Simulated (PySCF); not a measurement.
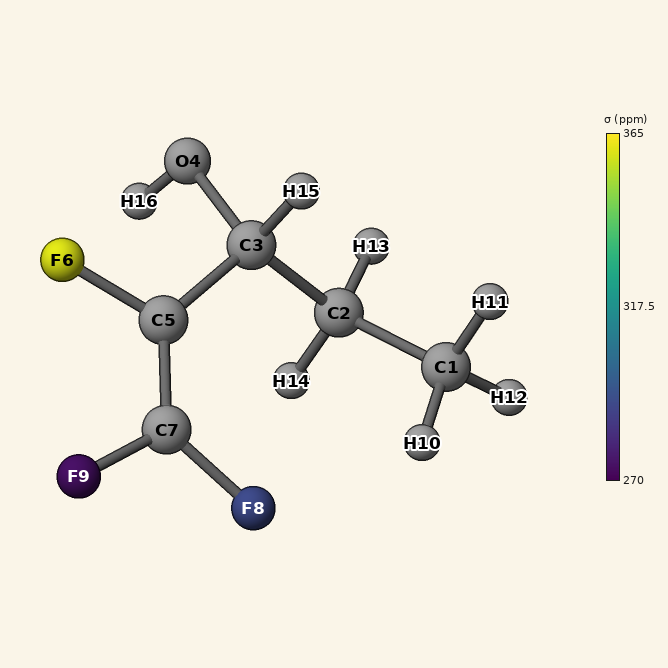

Atoms are coloured by their isotropic NMR shieldings (F only, the others grey). Geometry: an image of a reaction path computed with GFN2-xTB, not a minimum. Properties computed with GIAO PBE0/pcSseg-1 NMR shielding, non-relativistic, gas phase (PySCF 2.14.0).

Give the isotropic NMR shieldings of the F atoms atom by atom.

| atom | σ (ppm) |
| --- | --- |
| F6 | 360.1 |
| F8 | 291.3 |
| F9 | 274.2 |

The PBE0/pcSseg-1 NMR shielding run behind this (16 atoms in its input) took 24 s of wall time on one thread of Intel Xeon Platinum 8581C, with a peak memory of 0.84 GiB. The host was shared with other jobs.
